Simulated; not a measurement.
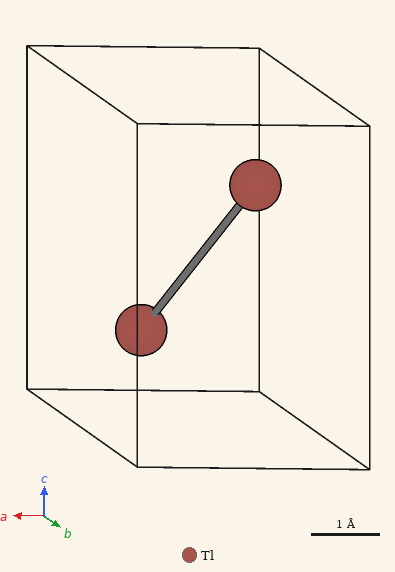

Starting structure of a crystal of Tl (built on the hcp type) (coarse preliminary run). Style: ball-and-stick. Shown: the cell of the calculation, from a free direction.

Method: DFT PBE, scalar-relativistic, plane waves, PAW.

Input
```yaml
crystal:
  lattice:
    - [3.46, 0.0, 0.0]
    - [-1.73, 2.9964478971, 0.0]
    - [0.0, 0.0, 5.53254]
  atoms:
    - { symbol: Tl, position: [0.3333333333, 0.6666666667, 0.75] }
    - { symbol: Tl, position: [0.6666666667, 0.3333333333, 0.25] }
basis:
  ecutwfc: 420
  ecutrho_ratio: 4
kpoints:
  mp_grid: { grid: [6, 6, 4] }
hamiltonian:
  xc: pbe
scf:
  occupations: { method: gaussian, width: 0.05 }
output:
  forces: true
  stress: true
  eigenvalues: true
relax:
  f_tol: 0.03
  max_steps: 60
  cell: { stress_tol: 0.3 }
```

> Where does the relaxation end?

No atom moves by more than 0.005 Å relative to the cell. Cell: a = b 3.460 → 3.509 Å (+1.4 %), c 5.533 → 5.833 Å (+5.4 %). Volume +8.4 %. Near-neighbour distances that change, for instance: Tl1–Tl2 3.412 → 3.551 Å, Tl1–Tl1 3.460 → 3.509 Å. The space group stays P6_3/mmc (No. 194). The energy falls by 57.7 meV per cell of the calculation in 2 accepted moves (3 points after the start). All forces vanish by symmetry, so only the cell relaxes. The pressure goes from 2.98 to 0.06 GPa. The SCF was repeated once at an unchanged geometry on a basis and grid sized afresh for the cell, which shifted the energy by 1.1 meV per cell of the calculation at most.

History of the run:

```json
{"step": "0", "E − E(0), meV/atom": "0.00", "pressure, GPa": "2.98", "volume, Å³/atom": "28.680", "note": ""}
{"step": "1", "E − E(0), meV/atom": "-27.93", "pressure, GPa": "0.34", "volume, Å³/atom": "30.799", "note": ""}
{"step": "2", "E − E(0), meV/atom": "-28.27", "pressure, GPa": "0.07", "volume, Å³/atom": "31.096", "note": ""}
{"step": "3", "E − E(0), meV/atom": "-28.85", "pressure, GPa": "0.06", "volume, Å³/atom": "31.096", "note": "same geometry, new basis"}
```

The structure at the end:

```
Tl
1.0
     3.50865    0.00000    0.00000
    -1.75433    3.03858    0.00000
     0.00000    0.00000    5.83335
Tl
2
Direct
  0.33333 0.66667 0.75000
  0.66667 0.33333 0.25000
```

After the run, drawn alike:

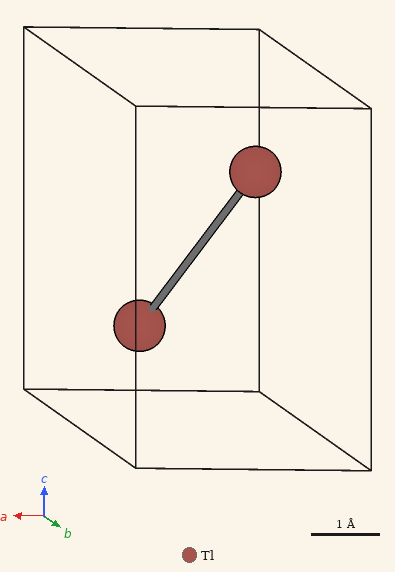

Timing: the PBE cell relaxation behind this (2 atoms in its input) took 1.4 s of wall time on 4 threads (processor not recorded). The program was a development build.
